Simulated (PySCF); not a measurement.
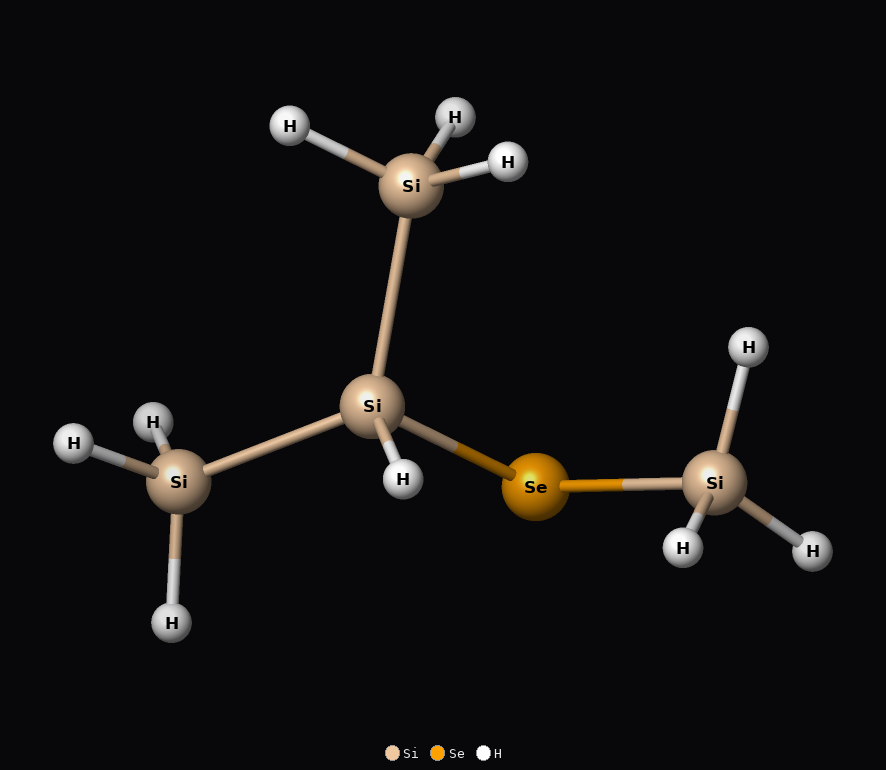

Computed geometry: GFN2-xTB optimisation. No frequency run is at hand to confirm it as a minimum. Method: B3LYP/pcJ-1 (pcSseg-1 on Se), gas phase (PySCF 2.14.0).

What does the calculation give?

The species is H₁₀SeSi₄ (`[SiH3][Se][SiH]([SiH3])[SiH3]`).
- dipole moment: 1.14 D

The geometry is semi-empirical. Around Se, Si such bond lengths and angles can be off by a tenth of an ångström or more and by several degrees, and values that hang on the shape move with them.

Timing: the PySCF run behind this (15 atoms in its input) took 4 min of wall time on one thread of Arm Neoverse N1, with a peak memory of 1.1 GiB. The host was shared with other jobs.
